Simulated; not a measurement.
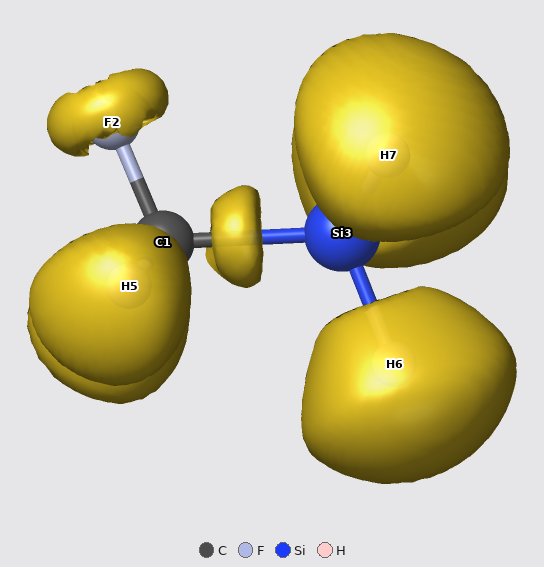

Figure 1: CH₅FSi (SMILES FC[SiH3]). Isosurface of the electron localisation function at 0.85 (yellow), seen across its widest extent. Only the valence region is drawn (cores and ρ < 0.01 e/Å³ removed).

Geometry: PBE0-D3(BJ)/def2-SVP.

Level of theory: isolated molecule in a Gaussian basis; Kohn-Sham density functional theory, functional PBE0.

```yaml
atoms:
  - { symbol: C, position_ang: [-0.2813, -0.2530, 0.9239] }
  - { symbol: F, position_ang: [0.4121, -0.9962, 1.8566] }
  - { symbol: Si, position_ang: [-1.8658, 0.4514, 1.7047] }
  - { symbol: H, position_ang: [-0.5238, -0.8940, 0.0572] }
  - { symbol: H, position_ang: [0.3677, 0.5609, 0.5537] }
  - { symbol: H, position_ang: [-2.5937, 1.2504, 0.6712] }
  - { symbol: H, position_ang: [-1.5131, 1.3286, 2.8588] }
  - { symbol: H, position_ang: [-2.7348, -0.6649, 2.1782] }
```

### Where are the electrons localised?

The surface consists of one region between bonded C–Si atoms (shared pairs), five regions around hydrogen nuclei and one region wrapped around F (its lone pairs, merged into a ring or cap).

Values along some short contacts:
C–F (1.38 Å): the ELF peaks at about 0.85 between the atoms: a polar covalent bond. C–Si (1.90 Å): the ELF peaks at about 1 between the atoms: localised, covalent bonding.

Run time: the run behind this (8 atoms in its input) took 5.1 s on one thread of Arm Neoverse V1. The command was `dft run input.yaml --threads 1 --pin off --max-ram 2610MiB --events-out events.jsonl --progress --plain --runs-dir runs`. The host was shared, so the time is rough. The program was a development build.
